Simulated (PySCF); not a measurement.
Ge5H10O5 (cyclo-(H2GeO)5)

```json
{"atom": "Ge", "x (Å)": "1.5534", "y (Å)": "-0.6671", "z (Å)": "1.6140"}
{"atom": "H", "x (Å)": "0.2564", "y (Å)": "-1.0885", "z (Å)": "2.3143"}
{"atom": "H", "x (Å)": "2.8258", "y (Å)": "-0.8057", "z (Å)": "2.4603"}
{"atom": "O", "x (Å)": "1.7682", "y (Å)": "-1.6751", "z (Å)": "0.1693"}
{"atom": "Ge", "x (Å)": "1.6149", "y (Å)": "-1.2764", "z (Å)": "-1.5454"}
{"atom": "H", "x (Å)": "1.7413", "y (Å)": "-2.6102", "z (Å)": "-2.2958"}
{"atom": "H", "x (Å)": "2.6132", "y (Å)": "-0.1890", "z (Å)": "-1.9644"}
{"atom": "O", "x (Å)": "0.0079", "y (Å)": "-0.5710", "z (Å)": "-1.8158"}
{"atom": "Ge", "x (Å)": "-1.5877", "y (Å)": "-1.1587", "z (Å)": "-1.3184"}
{"atom": "H", "x (Å)": "-2.6050", "y (Å)": "-0.4294", "z (Å)": "-2.2083"}
{"atom": "H", "x (Å)": "-1.6364", "y (Å)": "-2.6926", "z (Å)": "-1.3721"}
{"atom": "O", "x (Å)": "-1.8261", "y (Å)": "-0.7222", "z (Å)": "0.3823"}
{"atom": "Ge", "x (Å)": "-2.1989", "y (Å)": "0.8567", "z (Å)": "1.1014"}
{"atom": "H", "x (Å)": "-3.6288", "y (Å)": "1.2778", "z (Å)": "0.7320"}
{"atom": "H", "x (Å)": "-1.9287", "y (Å)": "0.6995", "z (Å)": "2.6040"}
{"atom": "O", "x (Å)": "-1.1404", "y (Å)": "2.0706", "z (Å)": "0.3822"}
{"atom": "Ge", "x (Å)": "0.6119", "y (Å)": "2.2540", "z (Å)": "0.1953"}
{"atom": "H", "x (Å)": "0.9901", "y (Å)": "3.6060", "z (Å)": "0.8159"}
{"atom": "H", "x (Å)": "0.9617", "y (Å)": "2.1042", "z (Å)": "-1.2895"}
{"atom": "O", "x (Å)": "1.4698", "y (Å)": "1.0312", "z (Å)": "1.1380"}
```

Geometry: PBE0-D3(BJ)/def2-SVP.

These are results of wB97X-D/def2-SVPD, SCF density, gas phase (PySCF), not measurements.

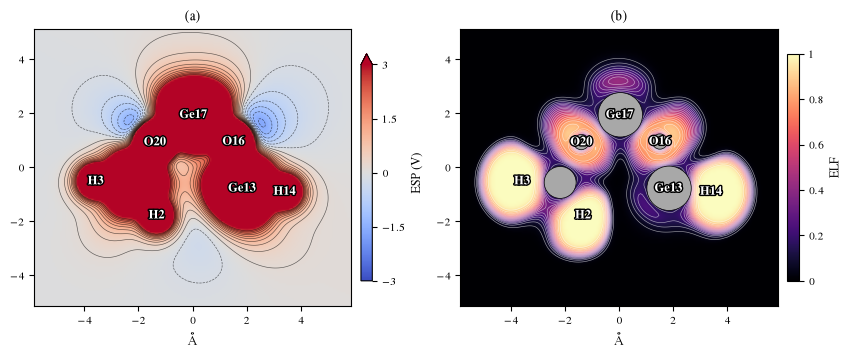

Figure 1. (a) molecular electrostatic potential; (b) ELF on the plane of atoms H14, Ge13 and O16. Grey discs cover the atomic cores in the ELF map.

### Interpret the plot.

The plane passes through H, Ge and O nuclei. Ge–O (1.76 Å): the ELF peaks at about 0.85 in the valence shell of O, 0.6 Å from its nucleus, and is about 0.30 at the midpoint. Ge–H (1.54 Å): the ELF climbs to about 1 towards the hydrogen. The ELF also peaks beside O20 and O16, away from the bonds: lone-pair regions. In this plane, outside the dense part of the molecule, the potential is most negative (−1.6 V) near O16.

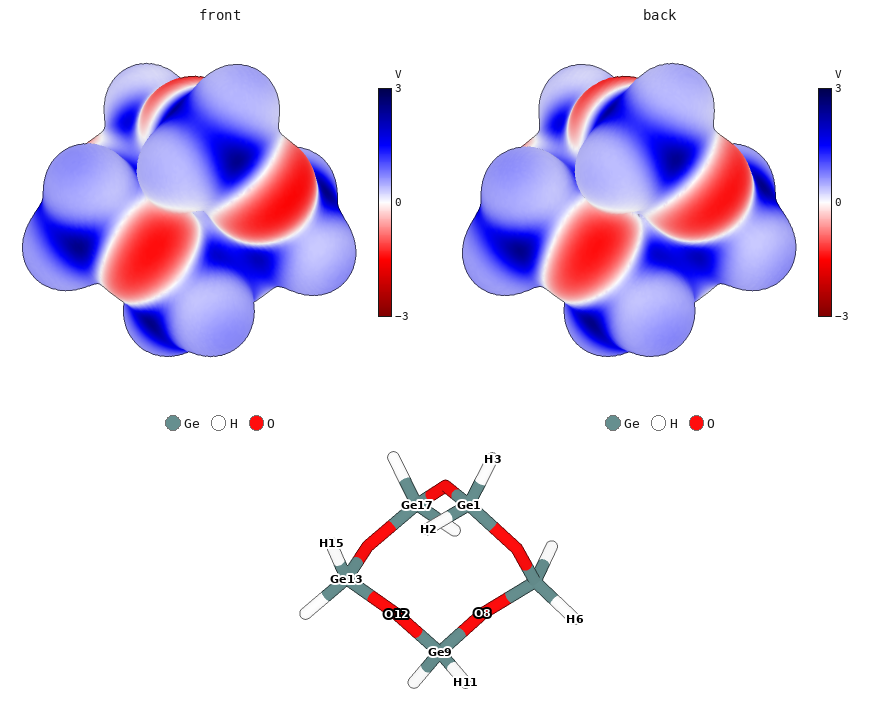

Figure 2. The electrostatic potential painted on the density surface at 0.004 e/bohr³, seen from the front and from behind; red is negative and blue positive. The bare structure is drawn below in the same view.

### Describe the electrostatic potential map.

The most negative region (about −1.4 V, or −32 kcal/mol for a unit charge) lies over O4, O8, O12 and O16, the most positive (about +2.4 V, or +55 kcal/mol for a unit charge) over the Ge atoms.

### How polar is the molecule by this calculation?

Its dipole moment is 0.70 D.

A run of the TDDFT wB97X-D/def2-SVPD calculation behind this (20 atoms in its input) took 2.8 min (wall time) on 2 threads of AMD EPYC 9R45, with a peak memory of 3.5 GiB. The host was shared, so the time is rough.
